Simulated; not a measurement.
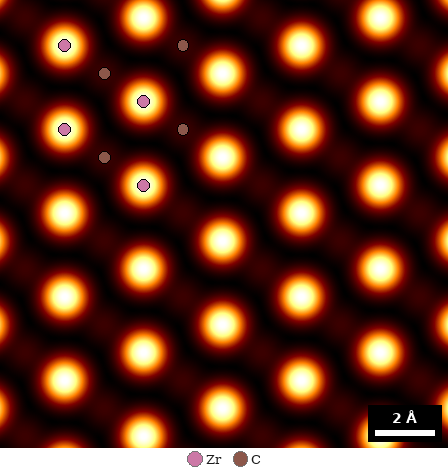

HAADF-like image of ZrC (Fm-3m, No. 225) along [110]. Simulated incoherent Z contrast: every atom adds Z^1.7 spread by a probe of 0.97 Å full width; channelling and multiple scattering are left out. The display is stretched by a gamma of 0.65; percentages refer to the linear signal. Model: the input geometry of an electronic-structure calculation (not necessarily at equilibrium).

Coloured dots in one corner mark the columns of the model.

> Describe what the image shows.

The columns repeat on a centred rectangular net of 3.30 × 4.67 Å (plane group c2mm). The brightest columns hold 1 Zr per repeat; in falling brightness follow 1 C (about 5 %). Brightness is counted from the darkest point of the image. The closest visible columns (Zr and C) are 1.65 Å apart in projection. Along the beam the structure repeats every 3.30 Å (by the cell; the image doesn't show it).

```csv
column,atoms along the beam per repeat,peak brightness
Zr,1 Zr,100 %
C,1 C,5 %
```

The PBEsol single point behind this (2 atoms in its input) took 1.4 s of wall time on 4 threads (processor not recorded). The program was a development build.
